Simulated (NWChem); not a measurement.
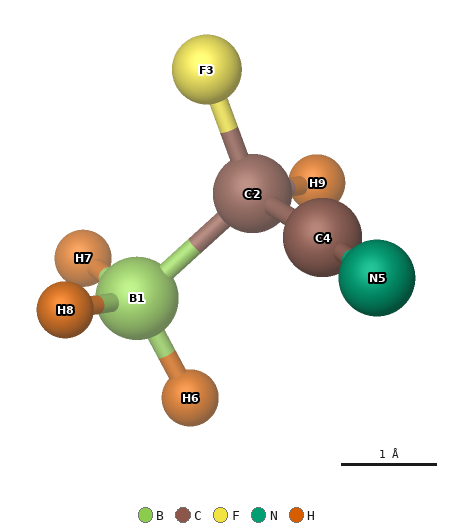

*The structure as given in the input (ball-and-stick view, seen at a tilt; atoms are numbered from 1 in the order of the input).*

Bond lengths as drawn: B–C 1.69 Å, B–H 1.21 Å, C–C 1.42 Å, C–F 1.42 Å, C–H 1.10 Å and C–N 1.15 Å.

**Molecular dynamics, with input and output: C2H4BFN (charge −1) (part 1 of 5)**

System: C2H4BFN, charge −1, SMILES [BH3-]C(F)C#N.
Method: PBE0/jorge-DZP, UKS, dispersion D3(BJ) (NWChem 7.3.0).

The geometry comes from this level: GFN2-xTB.

## Input file
```
start c2h4bfn
memory stack 880 mb heap 220 mb global 1100 mb
charge -1
geometry units angstroms noautosym nocenter noautoz
   B     -0.479790    -0.930760    -0.336810
   C      0.457770     0.225470     0.455810
   F      1.850390    -0.003100     0.350120
   C      0.154470     1.519770    -0.043480
   N     -0.136530     2.548170    -0.475450
   H     -1.636410    -0.637310    -0.116920
   H     -0.211420    -2.003380     0.152660
   H     -0.243940    -0.911650    -1.519040
   H      0.245470     0.192800     1.533130
end
basis spherical bse
   * library jorge-DZP
end
dft
   xc pbe0
   odft
   disp vdw 4
   grid coarse
   convergence energy 1e-08
   print low
end
qmd
   nstep_nucl 15
   dt_nucl 10
   targ_temp 300
   thermostat svr 100.0
   rand_seed 89196
   print_xyz 1
end
task dft qmd
```

Run on 1 thread of AMD EPYC (Zen 5), 16 GiB of memory available, shared host.

Launch command:
```bash
nwchem c2h4bfn.nw > c2h4bfn.out
```

## Output
```
Northwest Computational Chemistry Package (NWChem) 7.3.0
             --------------------------------------------------------

           Job information
           ---------------

    nwchem branch   = 7.3.0
    use scalapack   = T
    input           = c2h4bfn.nw
    prefix          = c2h4bfn.
    data base       = ./c2h4bfn.db
    status          = startup
    nproc           =        1

           Memory information
           ------------------

    heap     =     28835840 doubles =      220.0 Mbytes
    stack    =    115343357 doubles =      880.0 Mbytes
    global   =    144179200 doubles =     1100.0 Mbytes (distinct from heap & stack)
    total    =    288358397 doubles =     2200.0 Mbytes
    verify   = yes
    hardfail = no

           Directory information
           ---------------------

  0 permanent = .
  0 scratch   = .

                                NWChem Input Module
                                -------------------

 Scaling coordinates for geometry "geometry" by  1.889725989
 (inverse scale =  0.529177249)

                             Geometry "geometry" -> ""
                             -------------------------

 Output coordinates in angstroms (scale by  1.889725989 to convert to a.u.)

  No.       Tag          Charge          X              Y              Z
 ---- ---------------- ---------- -------------- -------------- --------------
    1 B                    5.0000    -0.47979000    -0.93076000    -0.33681000
    2 C                    6.0000     0.45777000     0.22547000     0.45581000
    3 F                    9.0000     1.85039000    -0.00310000     0.35012000
    4 C                    6.0000     0.15447000     1.51977000    -0.04348000
    5 N                    7.0000    -0.13653000     2.54817000    -0.47545000
    6 H                    1.0000    -1.63641000    -0.63731000    -0.11692000
    7 H                    1.0000    -0.21142000    -2.00338000     0.15266000
    8 H                    1.0000    -0.24394000    -0.91165000    -1.51904000
    9 H                    1.0000     0.24547000     0.19280000     1.53313000

      Atomic Mass
      -----------

      B                 11.009310
      C                 12.000000
      F                 18.998400
      N                 14.003070
      H                  1.007825

 Effective nuclear repulsion energy (a.u.)     145.6877833039

            Nuclear Dipole moment (a.u.)
            ----------------------------
        X                 Y               Z
 ---------------- ---------------- ----------------
    28.5839764060    38.2998136037     1.2523025154

            XYZ format geometry
            -------------------
     9
 geometry
 B                    -0.47979000    -0.93076000    -0.33681000
 C                     0.45777000     0.22547000     0.45581000
 F                     1.85039000    -0.00310000     0.35012000
 C                     0.15447000     1.51977000    -0.04348000
 N                    -0.13653000     2.54817000    -0.47545000
 H                    -1.63641000    -0.63731000    -0.11692000
 H                    -0.21142000    -2.00338000     0.15266000
 H                    -0.24394000    -0.91165000    -1.51904000
 H                     0.24547000     0.19280000     1.53313000

 ==============================================================================
                                internuclear distances
 ------------------------------------------------------------------------------
       center one      |      center two      | atomic units |  angstroms
 ------------------------------------------------------------------------------
    2 C                |   1 B                |     3.18694  |     1.68646
    3 F                |   2 C                |     2.67435  |     1.41520
    4 C                |   2 C                |     2.68347  |     1.42003
    5 N                |   4 C                |     2.17843  |     1.15277
    6 H                |   1 B                |     2.29291  |     1.21336
    7 H                |   1 B                |     2.28502  |     1.20918
    8 H                |   1 B                |     2.27840  |     1.20568
    9 H                |   2 C                |     2.07591  |     1.09852
 ------------------------------------------------------------------------------
                         number of included internuclear distances:          8
 ==============================================================================

 ==============================================================================
                                 internuclear angles
 ------------------------------------------------------------------------------
        center 1       |       center 2       |       center 3       |  degrees
 ------------------------------------------------------------------------------
    2 C                |   1 B                |   6 H                |   106.20
    2 C                |   1 B                |   7 H                |   107.13
    2 C                |   1 B                |   8 H                |   109.95
    6 H                |   1 B                |   7 H                |   110.66
    6 H                |   1 B                |   8 H                |   111.12
    7 H                |   1 B                |   8 H                |   111.57
    1 B                |   2 C                |   3 F                |   113.66
    1 B                |   2 C                |   4 C                |   109.93
    1 B                |   2 C                |   9 H                |   109.46
    3 F                |   2 C                |   4 C                |   109.34
    3 F                |   2 C                |   9 H                |   104.99
    4 C                |   2 C                |   9 H                |   109.31
    2 C                |   4 C                |   5 N                |   177.18
 ------------------------------------------------------------------------------
                            number of included internuclear angles:         13
 ==============================================================================

 Summary of "ao basis" -> "" (spherical)
 ------------------------------------------------------------------------------
       Tag                 Description            Shells   Functions and Types
 ---------------- ------------------------------  ------  ---------------------
 *                         jorge-DZP                  on all atoms

  Ext forces = none

                                 NWChem QMD Module
                                 -----------------

                                QMD Run Parameters
                                ------------------

    No. of nuclear steps:                  15
       Nuclear time step:               10.00
        Target temp. (K):              300.00
              Thermostat:                 svr
                     Tau:              100.00
             Random seed:              -89196
      Nuclear integrator:     velocity-verlet
  do_linear  F
 no velocities found in input
       Current temp. (K):              446.83

                                 NWChem DFT Module
                                 -----------------

                      Basis "ao basis" -> "ao basis" (spherical)
                      -----
  [basis functions not shown]

 Summary of "ao basis" -> "ao basis" (spherical)
 ------------------------------------------------------------------------------
       Tag                 Description            Shells   Functions and Types
 ---------------- ------------------------------  ------  ---------------------
 B                         jorge-DZP                 7       15   4s2p1d
 C                         jorge-DZP                 7       15   4s2p1d
 F                         jorge-DZP                 7       15   4s2p1d
 N                         jorge-DZP                 7       15   4s2p1d
 H                         jorge-DZP                 3        5   2s1p

  Caching 1-el integrals
   Time after variat. SCF:      0.2
   Time prior to 1st pass:      0.2

           Memory utilization after 1st SCF pass:
           Heap Space remaining (MW):        0.00                 585
          Stack Space remaining (MW):      115.34           115342052

   convergence    iter        energy       DeltaE   RMS-Dens  Diis-err    time
 ---------------- ----- ----------------- --------- --------- ---------  ------
 d= 0,ls=0.0,diis     1   -257.6177774149 -4.03D+02  1.02D-02  4.28D-01     1.0
                                                     1.02D-02  4.28D-01
 d= 0,ls=0.0,diis     2   -257.3189448255  2.99D-01  6.76D-03  1.09D+00     1.8
                                                     6.76D-03  1.09D+00
 d= 0,ls=0.0,diis     3   -257.7913310466 -4.72D-01  2.05D-03  9.50D-02     2.6
                                                     2.05D-03  9.50D-02
 d= 0,ls=0.0,diis     4   -257.8302793407 -3.89D-02  4.84D-04  4.01D-03     3.3
                                                     4.84D-04  4.01D-03
 d= 0,ls=0.0,diis     5   -257.8320271781 -1.75D-03  1.07D-04  1.93D-04     4.2
                                                     1.07D-04  1.93D-04
  Resetting Diis
 d= 0,ls=0.0,diis     6   -257.8321240417 -9.69D-05  2.21D-05  4.13D-06     5.0
                                                     2.21D-05  4.13D-06
 d= 0,ls=0.0,diis     7   -257.8321263289 -2.29D-06  9.98D-06  3.01D-07     5.8
                                                     9.98D-06  3.01D-07
 d= 0,ls=0.0,diis     8   -257.8321262027  1.26D-07  5.77D-06  6.02D-07     6.6
                                                     5.77D-06  6.02D-07
 d= 0,ls=0.0,diis     9   -257.8321264864 -2.84D-07  1.51D-06  7.21D-08     7.4
                                                     1.51D-06  7.21D-08
 d= 0,ls=0.0,diis    10   -257.8321265179 -3.15D-08  2.61D-07  8.47D-10     8.2
                                                     2.61D-07  8.47D-10
 d= 0,ls=0.0,diis    11   -257.8321265184 -4.37D-10  1.02D-07  1.25D-10     9.0
                                                     1.02D-07  1.25D-10

         Total DFT energy =     -257.832126518355
      One electron energy =     -647.872091371938
           Coulomb energy =      278.029590720588
    Exchange-Corr. energy =      -33.672538037948
 Nuclear repulsion energy =      145.687783303871

    Dispersion correction =       -0.004871132928

 Numeric. integr. density =       37.999965714505

     Total iterative time =      8.8s

     --------------------------
     Expectation value of S2:
     --------------------------
      <S2> =      0.0000 (Exact =     0.0000)

                         DFT ENERGY GRADIENTS

    atom               coordinates                        gradient
                 x          y          z           x          y          z
   1 B      -0.906672  -1.758881  -0.636479   -0.012534  -0.014837  -0.012107
   2 C       0.865060   0.426077   0.861356    0.003066   0.038793   0.001553
   3 F       3.496730  -0.005858   0.661631   -0.002416  -0.002123   0.001990
   4 C       0.291906   2.871949  -0.082165   -0.006010   0.007116  -0.004984
   5 N      -0.258004   4.815343  -0.898470    0.009252  -0.034981   0.013796
   6 H      -3.092367  -1.204341  -0.220947    0.011034  -0.002512  -0.002032
   7 H      -0.399526  -3.785839   0.288486   -0.002761   0.011424  -0.005808
   8 H      -0.460980  -1.722769  -2.870569   -0.002731  -0.001239   0.012581
   9 H       0.463871   0.364339   2.897196    0.003098  -0.001640  -0.004989

                                 NWChem DFT Module
                                 -----------------

  Caching 1-el integrals
   Time after variat. SCF:     12.0
   Time prior to 1st pass:     12.0

           Memory utilization after 1st SCF pass:
           Heap Space remaining (MW):        0.00                 585
          Stack Space remaining (MW):      115.34           115342052

   convergence    iter        energy       DeltaE   RMS-Dens  Diis-err    time
 ---------------- ----- ----------------- --------- --------- ---------  ------
 d= 0,ls=0.0,diis     1   -257.8324290662 -4.04D+02  7.39D-05  2.64D-05    12.9
                                                     7.39D-05  2.64D-05
 d= 0,ls=0.0,diis     2   -257.8324492045 -2.01D-05  2.29D-05  2.96D-06    13.7
                                                     2.29D-05  2.96D-06
 d= 0,ls=0.0,diis     3   -257.8324487912  4.13D-07  1.47D-05  4.35D-06    14.5
                                                     1.47D-05  4.35D-06
 d= 0,ls=0.0,diis     4   -257.8324505094 -1.72D-06  4.62D-06  5.98D-07    15.4
                                                     4.62D-06  5.98D-07
 d= 0,ls=0.0,diis     5   -257.8324507789 -2.70D-07  1.03D-06  1.48D-08    16.2
                                                     1.03D-06  1.48D-08
 d= 0,ls=0.0,diis     6   -257.8324507848 -5.96D-09  3.08D-07  1.68D-09    17.0
                                                     3.08D-07  1.68D-09

         Total DFT energy =     -257.832450784848
      One electron energy =     -647.848502477724
           Coulomb energy =      278.013726728829
    Exchange-Corr. energy =      -33.669937545201
 Nuclear repulsion energy =      145.677135220766

    Dispersion correction =       -0.004872711519

 Numeric. integr. density =       37.999961458491

     Total iterative time =      4.9s

     --------------------------
     Expectation value of S2:
     --------------------------
      <S2> =      0.0000 (Exact =     0.0000)

                         DFT ENERGY GRADIENTS

    atom               coordinates                        gradient
                 x          y          z           x          y          z
   1 B      -0.907200  -1.755260  -0.635982   -0.013718  -0.011468  -0.013392
   2 C       0.865172   0.422500   0.864720    0.003126   0.037400   0.003011
   3 F       3.496755  -0.004022   0.659775   -0.002158  -0.001745   0.001296
   4 C       0.293466   2.869754  -0.079785   -0.004436   0.002931  -0.002875
   5 N      -0.258835   4.814750  -0.900736    0.007891  -0.030471   0.011829
   6 H      -3.090898  -1.199246  -0.229602    0.011608  -0.002668  -0.002189
   7 H      -0.405192  -3.802264   0.285706   -0.002045   0.008309  -0.004619
   8 H      -0.449274  -1.712575  -2.864281   -0.002763  -0.001094   0.013363
   9 H       0.453286   0.368266   2.894988    0.002493  -0.001194  -0.006425

            QMD Run Information
            -------------------
  Kin. energy (a.u.):        1            0.013750
  Pot. energy (a.u.):        1         -257.832451
  Tot. energy (a.u.):        1         -257.818700
  Target temp. (K)  :        1              300.00
  Current temp. (K) :        1              413.53
  Dipole (a.u.)     :        1   1.820936E-01  -1.999329E-01   9.867832E-01

                                 NWChem DFT Module
                                 -----------------

  Caching 1-el integrals
   Time after variat. SCF:     20.0
   Time prior to 1st pass:     20.0

           Memory utilization after 1st SCF pass:
           Heap Space remaining (MW):        0.00                 585
          Stack Space remaining (MW):      115.34           115342052
```

The NWChem run behind this (9 atoms in its input) took 2.2 min of wall time on one thread of AMD EPYC 9R45 (Zen 5). The machine was shared, so the time is rough.
